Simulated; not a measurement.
## Simulated STM of 2H-WS2, 2 layers, AA

What would an STM show on 2H-WS2, 2 layers, AA at several biases?

Program: an electronic-structure code. Level of theory: plane-wave DFT, PBE-D3(BJ), built-in PAW, in the first sound run; inputs show where later runs differ. Results are calculated unless marked as measured.

**1. The structure**

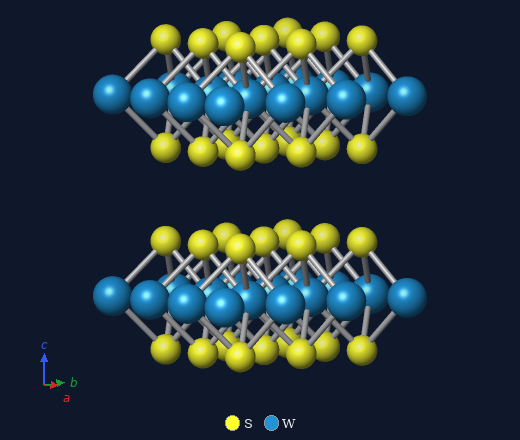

The starting structure, seen from the side, with the c axis up (sulfur yellow, tungsten blue). 3×3×1 cells are drawn. Bonds to atoms that aren't drawn are left out. Some periodic images of atoms are drawn too.

The cell holds 6 atoms: 4 S and 2 W. Its edges and angles: a = 3.180 Å, b = 3.180 Å, c = 50.951 Å, α = 90.0°, β = 90.0°, γ = 120.0°. Vacuum lies along c.

**2. Relaxing the slab**

The starting cell is a guess, so the in-plane lattice and the atoms are relaxed first, with the slab cut off from its images along the normal.

Contents of input.yaml:

```yaml
crystal:
  lattice:
    - [3.18, 0.0, 0.0]
    - [-1.59, 2.753960784, 0.0]
    - [0.0, 0.0, 50.9512404664]
  atoms:
    - { symbol: S, position: [0.3333333333, 0.6666666667, 0.4023454544] }
    - { symbol: W, position: [0.0, 0.0, 0.4364527716] }
    - { symbol: S, position: [0.3333333333, 0.6666666667, 0.4705600887] }
    - { symbol: S, position: [0.3333333333, 0.6666666667, 0.5294399113] }
    - { symbol: W, position: [0.0, 0.0, 0.5635472284] }
    - { symbol: S, position: [0.3333333333, 0.6666666667, 0.5976545456] }
  periodic: [true, true, false]
kpoints:
  mp_grid: { grid: [10, 10, 1] }
hamiltonian:
  xc: pbe
  dispersion: d3bj
scf:
  occupations: { method: fermi_dirac, width: 0.05 }
  convergence: { dr2_threshold: 1.0e-09 }
relax:
  f_tol: 0.015
  max_steps: 90
  cell: {}
output:
  write_potential: true
  write_density: true
  volumetric_format: npy
```

Command:

```bash
$ dft run input.yaml --threads 4 --pin off --max-ram 6144MiB --backend cpu --events-out ev --progress --plain --runs-dir out
```

Numbers of over 12 decimals in the logs are rounded to 6 here.

The log of the run:

```text
Warning: relax.cell: scf.convergence.dr2_threshold = 1e-9 eV is looser than the 1.50734076334e-10 eV advised for a relaxation that steers and ends on the stress (1e-10 eV for each atom of the cell: 6, times the square of relax.cell.stress_2d_tol = 0.05 N/m over 20.0 Å (the atoms' height at the walk's start and 5 Å past either face), 2.506e-2 GPa, over a crystal's default 0.05). What an SCF threshold leaves in a stress goes as its square root, and in the free energy as the threshold itself, and one threshold admits the most on a small cell: [figures from the program's tests cut] Set scf.convergence.dr2_threshold to 1.50734076334e-10 eV or tighter. [rest of the remark cut]
Engine: dft, aarch64-unknown-linux-gnu
Pseudopotentials: kind: paw
Pseudopotential: S, paw, valence charge 6, recommended cutoff 420 eV (normal), S.paw
Pseudopotential: W, paw, valence charge 14, recommended cutoff 420 eV (normal), W.paw
Functional definition: PBE
  parameter kappa = 0.804
  parameter beta = 0.066725
  exchange = pbe_x(kappa = kappa, mu = beta*pi^2/3)
  correlation = pbe_c(beta = beta)
Crystal: 6 atoms, lattice volume = 446.210 Å³
Basis set: ecut = 420 eV, 8763 PW (Γ), exchange–correlation on 48×48×720 points (8 copies of the dense FFT grid, shifted against one another)
Bands: 32, of which v1, the nominal top of the filled ones, is band 26 counted from 1 (25 counted from 0)
Symmetry: 12 space group operations
Space group: P-6m2 (ITA 187), of the structure as read, at distance tolerance 7.6e-5 Å
k-points: 14 of 100 (time reversal used)
Non-local potential: S, projectors of the file, l = 0: 2, l = 1: 2, l = 2: 2
Non-local potential: W, projectors of the file, l = 0: 3, l = 1: 2, l = 2: 2, l = 3: 1
PAW form: soft (Blöchl's): semilocal exchange-correlation on the pseudo side does not see the compensation charge
PAW one-centre angular grid: S, 110 points (default); XC on 64 Gauss nodes
PAW one-centre angular grid: W, 590 points (default); XC on 64 Gauss nodes
Initial density: superposition of atomic densities (neutral atoms: chi_scale 0, normalization atom), corrected by the library's trained network
Initial wavefunctions: pseudopotential atomic-orbital guess
Functional: x = pbe(κ = 0.804, μ = 0.219515), c = pbe(β = 0.066725)
SCF iter   1: F=—  HF=-24383.814526 eV  |F-HF|=—  |Δ(HF+E_count)|=         —  Δρ=2.57e-3  dr2=3.85e-2  ethr=1.77e-3  ⟨swp⟩=12.6  Hψ=3233  notcnv=0
preconditioner: auto → Resta (q_TF=auto, 1.907 Å⁻¹)  ε∞=2.9  [insulator: Δε(μ)=1.342 eV  Ē_g=7.695 eV  σ=0.050 eV  W_gap=1.00  n_scr=30 (ndim 8)  ℏωp=10.5 eV  f_vac=0.730  D(μ)=0.00/eV (n_scr^D=0)  ε∞_Penn≈2.9  vacuum switching on, ρ_ref=4.3e-3 e/Å³]
SCF iter   2: F=—  HF=-24383.828791 eV  |F-HF|=—  |Δ(HF+E_count)|=   1.43e-2  Δρ=1.82e-3  dr2=6.83e-2  ethr=7.40e-5  ⟨swp⟩=3.6  Hψ=1186  notcnv=0  defer=11
SCF iter   3: F=—  HF=-24383.826200 eV  |F-HF|=—  |Δ(HF+E_count)|=   2.59e-3  Δρ=1.10e-3  dr2=8.71e-3  ethr=7.40e-5  ⟨swp⟩=2.6  Hψ=742  notcnv=0  defer=11
SCF iter   4: F=—  HF=-24383.828804 eV  |F-HF|=—  |Δ(HF+E_count)|=   2.60e-3  Δρ=4.14e-4  dr2=1.81e-3  ethr=1.67e-5  ⟨swp⟩=3.4  Hψ=869  notcnv=0  defer=11
SCF iter   5: F=—  HF=-24383.828790 eV  |F-HF|=—  |Δ(HF+E_count)|=   1.32e-5  Δρ=8.48e-5  dr2=4.36e-5  ethr=3.49e-6  ⟨swp⟩=2.9  Hψ=690  notcnv=0  defer=11
SCF iter   6: F=—  HF=-24383.828761 eV  |F-HF|=—  |Δ(HF+E_count)|=   2.94e-5  Δρ=3.40e-5  dr2=6.93e-6  ethr=8.38e-8  ⟨swp⟩=3.3  Hψ=1077  notcnv=0  defer=11
SCF iter   7: F=—  HF=-24383.828764 eV  |F-HF|=—  |Δ(HF+E_count)|=   3.06e-6  Δρ=9.72e-6  dr2=7.59e-7  ethr=1.33e-8  ⟨swp⟩=3.0  Hψ=841  notcnv=0  defer=11
SCF iter   8: F=—  HF=-24383.828635 eV  |F-HF|=—  |Δ(HF+E_count)|=   1.29e-4  Δρ=1.97e-6  dr2=3.18e-8  ethr=1.46e-9  ⟨swp⟩=3.4  Hψ=963  notcnv=0  defer=11
SCF iter   9: F=—  HF=-24383.828635 eV  |F-HF|=—  |Δ(HF+E_count)|=   1.40e-8  Δρ=3.86e-7  dr2=1.03e-9  ethr=6.11e-11  ⟨swp⟩=3.6  Hψ=1036  notcnv=0  defer=11
SCF iter  10: F=-24383.828635 eV  HF=-24383.828635 eV  |F-HF|=4.73e-10  |Δ(HF+E_count)|=   4.09e-9  Δρ=9.65e-8  dr2=5.83e-11  ethr=1.92e-12  ⟨swp⟩=12.7  Hψ=3920  notcnv=0
SCF 1 converged in 10 iterations: F = -24383.828635 eV  dr2 = 5.83e-11
  greatest PAW one-centre occupation: 1.000 electrons in one spin orbital (limit 2), on the W atom at site 4 (counted from 0), in its partial waves of l = 0
relax step   1: F+E_penalty+E_count = -24383.82863491 eV  Δ(F+E_penalty+E_count) = +0.000e0 eV  max|allowed force component| = 3.076e0 eV/Å  Δτ_max = 0.0000 Å  P = -12.820 N/m  Ω = 446.210 Å³  fix = [c, alpha, beta]  reactions: c -0.000 N/m  (10 SCF iters, accepted)
Crystal: 6 atoms, lattice volume = 442.272 Å³
Basis set: ecut = 420 eV, 8535 PW (Γ), exchange–correlation on 48×48×720 points (8 copies of the dense FFT grid, shifted against one another)
Initial density: handed on by an earlier stage of this run
Initial wavefunctions: those handed on with the density
iter 1 solved again at ethr=8.22e-4 eV; its pass at ethr=3.10e-3 eV (dr2=4.27e-1 eV) is discarded
SCF iter   1: F=—  HF=-24384.986068 eV  |F-HF|=—  |Δ(HF+E_count)|=         —  Δρ=7.82e-3  dr2=4.57e-1  ethr=8.22e-4  ⟨swp⟩=2.3  Hψ=3987  notcnv=0
eigensolver tolerance schedule calibrated: the retry pair's looser diagonalisation under-reported the residual by θ = 0.06 (0.11/decade); ethr = c·dr2/N_el runs at the constant in force after the calibration composes with the one it found (an armed cap, an earlier calibration), c = 8.1e-2
preconditioner: auto → Resta (q_TF=auto, 1.910 Å⁻¹)  ε∞=2.6  [insulator: Δε(μ)=1.598 eV  Ē_g=8.359 eV  σ=0.050 eV  W_gap=1.00  n_scr=30 (ndim 8)  ℏωp=10.6 eV  f_vac=0.739  D(μ)=0.00/eV (n_scr^D=0)  ε∞_Penn≈2.6  vacuum switching on, ρ_ref=5.1e-3 e/Å³]
SCF iter   2: F=—  HF=-24384.927295 eV  |F-HF|=—  |Δ(HF+E_count)|=   5.88e-2  Δρ=4.23e-3  dr2=1.73e-1  ethr=7.14e-4  ⟨swp⟩=3.6  Hψ=929  notcnv=0
SCF iter   3: F=—  HF=-24384.899090 eV  |F-HF|=—  |Δ(HF+E_count)|=   2.82e-2  Δρ=2.23e-3  dr2=1.92e-2  ethr=2.70e-4  ⟨swp⟩=3.8  Hψ=952  notcnv=0  defer=10
SCF iter   4: F=—  HF=-24384.896443 eV  |F-HF|=—  |Δ(HF+E_count)|=   2.65e-3  Δρ=4.68e-4  dr2=9.05e-4  ethr=3.00e-5  ⟨swp⟩=3.2  Hψ=972  notcnv=0  defer=10
SCF iter   5: F=—  HF=-24384.896573 eV  |F-HF|=—  |Δ(HF+E_count)|=   1.30e-4  Δρ=1.65e-4  dr2=7.11e-4  ethr=1.41e-6  ⟨swp⟩=3.3  Hψ=949  notcnv=0  defer=10
SCF iter   6: F=—  HF=-24384.896529 eV  |F-HF|=—  |Δ(HF+E_count)|=   4.41e-5  Δρ=8.54e-5  dr2=1.73e-4  ethr=1.11e-6  ⟨swp⟩=2.7  Hψ=642  notcnv=0  defer=10
SCF iter   7: F=—  HF=-24384.896513 eV  |F-HF|=—  |Δ(HF+E_count)|=   1.59e-5  Δρ=2.66e-5  dr2=1.19e-5  ethr=2.70e-7  ⟨swp⟩=3.5  Hψ=817  notcnv=0  defer=10
[...]
preconditioner: auto → Resta (q_TF=auto, 1.911 Å⁻¹)  ε∞=2.6  [insulator: Δε(μ)=1.804 eV  Ē_g=8.376 eV  σ=0.050 eV  W_gap=1.00  n_scr=30 (ndim 8)  ℏωp=10.6 eV  f_vac=0.729  D(μ)=0.00/eV (n_scr^D=0)  ε∞_Penn≈2.6  vacuum switching on, ρ_ref=5.1e-3 e/Å³]
SCF iter   2: F=—  HF=-24384.924209 eV  |F-HF|=—  |Δ(HF+E_count)|=   1.10e-2  Δρ=4.32e-3  dr2=2.57e-1  ethr=5.69e-4  ⟨swp⟩=4.5  Hψ=850  notcnv=0  defer=4
SCF iter   3: F=—  HF=-24384.909090 eV  |F-HF|=—  |Δ(HF+E_count)|=   1.51e-2  Δρ=3.61e-3  dr2=1.01e-1  ethr=4.95e-4  ⟨swp⟩=4.4  Hψ=833  notcnv=0  defer=4
SCF iter   4: F=—  HF=-24384.903142 eV  |F-HF|=—  |Δ(HF+E_count)|=   5.95e-3  Δρ=1.38e-3  dr2=1.53e-2  ethr=1.94e-4  ⟨swp⟩=3.6  Hψ=757  notcnv=0  defer=3
SCF iter   5: F=—  HF=-24384.902424 eV  |F-HF|=—  |Δ(HF+E_count)|=   7.18e-4  Δρ=4.73e-4  dr2=1.04e-3  ethr=2.94e-5  ⟨swp⟩=3.1  Hψ=855  notcnv=0  defer=4
SCF iter   6: F=—  HF=-24384.903121 eV  |F-HF|=—  |Δ(HF+E_count)|=   6.97e-4  Δρ=5.89e-4  dr2=2.03e-3  ethr=1.99e-6  ⟨swp⟩=3.4  Hψ=1115  notcnv=0  defer=3
SCF iter   7: F=—  HF=-24384.902395 eV  |F-HF|=—  |Δ(HF+E_count)|=   7.25e-4  Δρ=9.28e-5  dr2=5.65e-5  ethr=1.99e-6  ⟨swp⟩=2.6  Hψ=870  notcnv=0  defer=3
SCF iter   8: F=—  HF=-24384.902381 eV  |F-HF|=—  |Δ(HF+E_count)|=   1.41e-5  Δρ=1.20e-5  dr2=1.20e-6  ethr=1.09e-7  ⟨swp⟩=3.6  Hψ=1059  notcnv=0  defer=3
SCF iter   9: F=—  HF=-24384.902255 eV  |F-HF|=—  |Δ(HF+E_count)|=   1.26e-4  Δρ=2.49e-6  dr2=3.20e-8  ethr=2.31e-9  ⟨swp⟩=3.9  Hψ=1142  notcnv=0  defer=3
SCF iter  10: F=—  HF=-24384.902255 eV  |F-HF|=—  |Δ(HF+E_count)|=   1.94e-8  Δρ=6.94e-7  dr2=2.93e-9  ethr=6.15e-11  ⟨swp⟩=3.6  Hψ=1096  notcnv=0  defer=3
SCF iter  11: F=-24384.902255 eV  HF=-24384.902255 eV  |F-HF|=3.13e-10  |Δ(HF+E_count)|=  4.47e-10  Δρ=1.53e-7  dr2=4.23e-10  ethr=1.92e-12  ⟨swp⟩=13.6  Hψ=4129  notcnv=0
SCF 3 converged in 11 iterations: F = -24384.902255 eV  dr2 = 4.23e-10
relax step   3: F+E_penalty+E_count = -24384.90225493 eV  Δ(F+E_penalty+E_count) = -5.707e-3 eV  max|allowed force component| = 2.217e-1 eV/Å  Δτ_max = 0.1949 Å  P = -1.204 N/m  Ω = 440.647 Å³  energy of the carried Pulay correction = +2.028e-4 eV  fix = [c, alpha, beta]  reactions: c -0.000 N/m  (11 SCF iters, accepted)
[...]
relax step   4: F+E_penalty+E_count = -24384.91076116 eV  Δ(F+E_penalty+E_count) = -8.506e-3 eV  max|allowed force component| = 4.950e-2 eV/Å  Δτ_max = 0.0823 Å  P = -0.249 N/m  Ω = 440.376 Å³  energy of the carried Pulay correction = +2.128e-4 eV  fix = [c, alpha, beta]  reactions: c -0.000 N/m  (10 SCF iters, accepted)
[...]
relax step   5: F+E_penalty+E_count = -24384.91106684 eV  Δ(F+E_penalty+E_count) = -3.057e-4 eV  max|allowed force component| = 2.058e-2 eV/Å  Δτ_max = 0.0163 Å  P = +0.013 N/m  Ω = 439.797 Å³  energy of the carried Pulay correction = +2.340e-4 eV  fix = [c, alpha, beta]  reactions: c +0.000 N/m  (9 SCF iters, accepted)
[...]
relax step   6: F+E_penalty+E_count = -24384.91108431 eV  Δ(F+E_penalty+E_count) = -1.747e-5 eV  max|allowed force component| = 5.058e-3 eV/Å  Δτ_max = 0.0026 Å  P = +0.008 N/m  Ω = 439.792 Å³  energy of the carried Pulay correction = +2.342e-4 eV  fix = [c, alpha, beta]  reactions: c +0.000 N/m  (8 SCF iters, accepted)
Initial wavefunctions: pseudopotential atomic-orbital guess (no wavefunctions were taken with the density)
iter 1 solved again at ethr=1.12e-7 eV; its pass at ethr=3.10e-3 eV (dr2=5.80e-5 eV) is discarded
SCF iter   1: F=—  HF=-24384.911024 eV  |F-HF|=—  |Δ(HF+E_count)|=         —  Δρ=1.20e-5  dr2=9.24e-8  ethr=1.12e-7  ⟨swp⟩=7.1  Hψ=5903  notcnv=0
SCF iter   2: F=—  HF=-24384.910814 eV  |F-HF|=—  |Δ(HF+E_count)|=   2.10e-4  Δρ=6.05e-6  dr2=2.65e-8  ethr=1.78e-10  ⟨swp⟩=5.2  Hψ=1561  notcnv=0
SCF iter   3: F=—  HF=-24384.910814 eV  |F-HF|=—  |Δ(HF+E_count)|=   1.78e-8  Δρ=1.73e-6  dr2=3.99e-8  ethr=5.09e-11  ⟨swp⟩=3.1  Hψ=993  notcnv=0
SCF iter   4: F=-24384.910814 eV  HF=-24384.910814 eV  |F-HF|=2.55e-10  |Δ(HF+E_count)|=   5.45e-9  Δρ=4.01e-7  dr2=6.99e-10  ethr=1.92e-12  ⟨swp⟩=16.4  Hψ=4937  notcnv=0
SCF 7 converged in 4 iterations: F = -24384.910814 eV  dr2 = 6.99e-10
relax step   7: F+E_penalty+E_count = -24384.91081384 eV  Δ(F+E_penalty+E_count) = +2.705e-4 eV  max|allowed force component| = 5.062e-3 eV/Å  Δτ_max = 0.0000 Å  P = +0.012 N/m  Ω = 439.792 Å³  fix = [c, alpha, beta]  reactions: c +0.000 N/m  stress off target by 1.16e-2 N/m on what of the cell is left free  SCF on the basis re-selected at this cell (its energy is not comparable with the rows above)  (4 SCF iters)
basis re-selected at this cell: Δ(F+E_penalty+E_count) = +2.705e-4 eV, ΔP = +0.004 N/m vs the last step (what re-selecting the basis moved, of the pressure what is left beyond the Pulay correction that the steps carried, after the strain that the cell walked since its last selection, with what the two solves' SCF thresholds leave and, on support functions, any second-order correction that the steps lacked; it is no m [...]
SCF converged after 4 iterations
Free energy (F): -24384.910814 eV
Harris-Foulkes:  -24384.910814 eV  (|F-HF|=2.55e-10)
Internal energy: -24384.910814 eV  (E = F + TS)
E sigma→0 (E₀):  -24384.910814 eV
Fermi energy:    -4.692713 eV
--- Per-component energies (eV) ---
  E_band       = -1244.485846
  E_kinetic    = 1333.266780
  E_local      = -249284.882038  (includes V_loc(G=0)·N_el)
  E_nonlocal   = 114.674817
  E_hartree    = 123846.498468
  E_xc         = -924.542378
  E_vxc        = -830.328470  (∫ρ·V_xc dr)
  E_paw        = -19526.283970  (= ΣΔE_a)
  E_vpaw       = -270.208642  (= ΣTr[D̂ρ^β])
  E_aug_tail   = -0.000126  (compensation charges beyond the density's cutoff)
  E_ewald      = 120058.457724
  E_disp       = -2.100091  (pairwise vdW)
  E_smearing   = -0.000000  (= −TS)
  E_closure    = 0.000000  (closes the sum)
  Σ components = -24384.910814   (vs F -24384.910814, Δ=0.00e0)
--- Forces (eV/Å), atoms counted from 1 ---
  atom   1  S      0.00000000    -0.00000000    -0.00235105
  atom   2  W      0.00000000     0.00000000     0.00506224
  atom   3  S      0.00000000     0.00000000    -0.00270296
  atom   4  S      0.00000000     0.00000000     0.00270296
  atom   5  W      0.00000000     0.00000000    -0.00506224
  atom   6  S      0.00000000    -0.00000000     0.00235105
  max |Σ_I F_I| component: 2.78e-17 eV/Å
--- 2D stress c σ (N/m, compression-positive) ---
        0.011610      -0.000000      -0.000000
        0.000000       0.011610      -0.000000
       -0.000000      -0.000000       0.000000
  P = ½ c Tr σ = 0.0116 N/m
--- Band table (eV; the first three rows and the last of 14) ---
  k-point 0: bands = [... 22 lower, -7.2488, -7.2488, -6.0095, -5.5010, -2.7653, -2.7653, -2.7303, -2.7303, ... 2 higher]
  k-point 1: bands = [... 22 lower, -7.2106, -6.9179, -6.0524, -5.6358, -3.0872, -2.9347, -2.8909, -2.7852, ... 2 higher]
  k-point 2: bands = [... 22 lower, -7.4189, -7.0084, -6.3705, -6.1572, -3.5848, -3.2304, -3.0482, -2.9997, ... 2 higher]
  k-point 13: bands = [... 22 lower, -8.2028, -7.8292, -5.8654, -5.8191, -3.5838, -3.5570, -2.5263, -2.2085, ... 2 higher]
  the weakly bound empty levels are not read free of the cell's end (no_gap_told)
--- Relaxed structure (6 steps of the walk, 6 accepted, 1 SCFs on fresh bases) ---
  F+E_penalty+E_count = -24384.91081384 eV   max|allowed force component| = 5.062e-3 eV/Å   (the final SCF, on the basis selected at the relaxed cell)
  cell:  # Å, volume = 439.7919 Å³
    - [3.157046, -1.2742074646125323e-18, 0]
    - [-1.578523, 2.734082, 0]
    - [0, 0, 50.9512404664]
  atoms:
    - { symbol: S, position: [0.333333, 0.666667, 0.403606] }
    - { symbol: W, position: [5.6404831978136705e-19, -2.8783559898885975e-17, 0.434550] }
    - { symbol: S, position: [0.333333, 0.666667, 0.465464] }
    - { symbol: S, position: [0.333333, 0.666667, 0.534536] }
    - { symbol: W, position: [-5.640483197813624e-19, -2.8783559898885975e-17, 0.565450] }
    - { symbol: S, position: [0.333333, 0.666667, 0.596394] }
```

Run time: 34 s. Hardware: 4 threads of Arm Neoverse V2, shared host; peak memory 0.96 GiB; 2.2 min of CPU time.

Relaxation path:

```csv
step,energy less that of the first step (eV),largest force component (eV/Å),volume (Å³)
1,0.0000,3.0763,446.21
2,-1.0679,0.2749,442.27
3,-1.0736,0.2217,440.65
4,-1.0821,0.0495,440.38
5,-1.0824,0.0206,439.80
6,-1.0824,0.0051,439.79
7*,-1.0822,0.0051,439.79
```

Relaxation steps marked * repeat the geometry before them on a plane-wave basis chosen anew for their cell, so energy and pressure can jump there.

The run keeps the 12 symmetry operations that it works with, so distortions that break them were not tested.

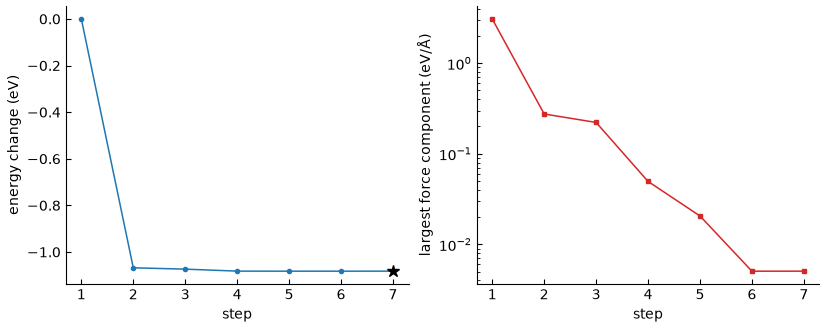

Energy and largest force along the relaxation. Stars mark steps on a basis chosen anew.

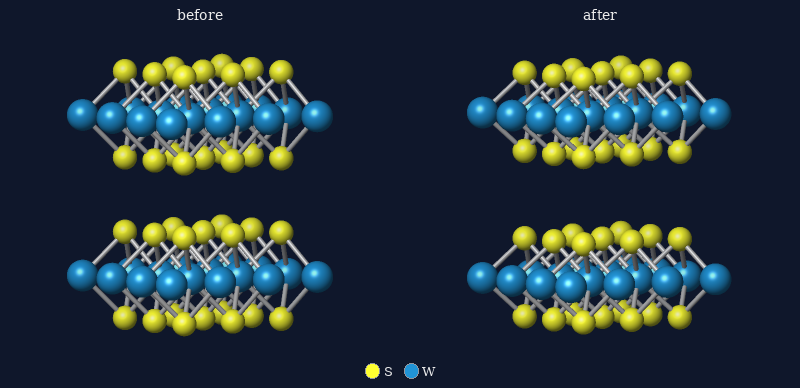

Before and after, at one scale. Bonds to atoms that aren't drawn are left out.

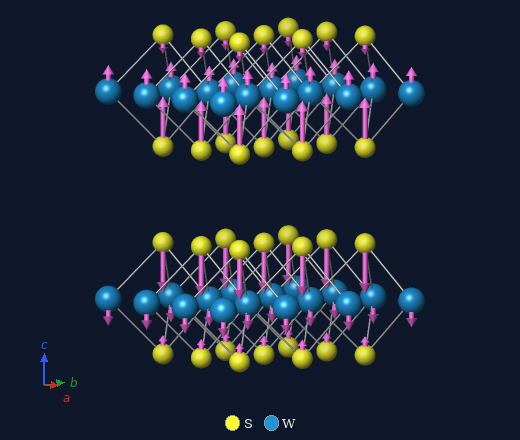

Displacements in the relaxation, exaggerated, measured against the changing cell; the longest in the cell stands for 0.26 Å. Bonds to atoms that aren't drawn are left out. 3×3×1 cells are drawn. Some periodic images of atoms are drawn too.

```
cell as run  before  after  change
      a (Å)   3.180  3.157  -0.7 %
      b (Å)   3.180  3.157  -0.7 %
```

The atoms that moved most (Å, along periodic axes as changes of fractional coordinates times the final cell, across vacuum about the mean position):

```csv
atom,dx,dy,dz,length
S4,0.000,0.000,0.260,0.260
S3,0.000,0.000,-0.260,0.260
W5,0.000,0.000,0.097,0.097
W2,0.000,0.000,-0.097,0.097
S6,0.000,0.000,-0.064,0.064
S1,0.000,0.000,0.064,0.064
```

Final coordinates:

```xyz
6
Lattice="3.1570 0.0000 0.0000 -1.5785 2.7341 0.0000 0.0000 0.0000 50.9512" Properties=species:S:1:pos:R:3
S     0.0000    1.8227   20.5642
W     0.0000    0.0000   22.1409
S     0.0000    1.8227   23.7160
S     0.0000    1.8227   27.2353
W     0.0000    0.0000   28.8104
S     0.0000    1.8227   30.3870
```

The lattice constant a goes from 3.180 to 3.157 Å.

[end of part 1 of 3]

[Logs are printed without paths, hosts, clocks, repeated set-up lines and the standing remarks that a program may print on its own settings, such as how far it seeks lower states.]

[Hosts, paths, dates, database ids (printed as entryN), source tags and the programs' standing remarks are cut or masked in the printed files.]
